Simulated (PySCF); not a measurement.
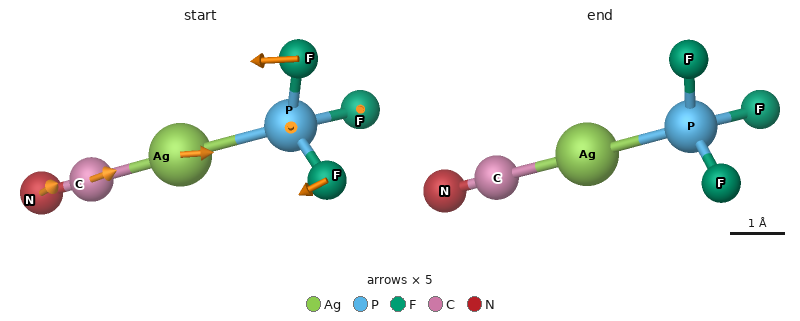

The structure of AgCPNF$_{3}$ before (left) and after (right) a relaxation, at one scale. The orange arrows give the displacements, 5 times their true length.

Style: ball-and-stick. Shown at a tilt.

The start comes from GFN2-xTB.

Theory: PySCF 2.14.0, density-fitted response routines, PBE0-D3(BJ)/def2-SVP geometry optimisation, gas phase. 

Summarise the run.

The energy falls by 0.165 eV in 7 geometry steps. Largest force component: 1.8 eV/Å at the start, 0.018 eV/Å at the end. The largest move after the best rigid fit is that of an F atom, 0.19 Å. Largest moves by element: F 0.19 Å, Ag 0.13 Å, N 0.13 Å, C 0.13 Å, P 0.06 Å. Among the contacts that change: Ag–P 2.473 → 2.332 Å, Ag–C 2.045 → 2.030 Å, C–N 1.152 → 1.164 Å, F–P 1.579 → 1.572 Å. Among the angles between lasting bonds that change: Ag–P–F 123.7° → 117.3°, F–P–F 95.7° → 99.8°, Ag–P–F 121.9° → 118.2°.

Cost: the PBE0-D3(BJ)/def2-SVP geometry optimisation behind this (7 atoms in its input) took 37 s of wall time on one thread (processor not recorded).
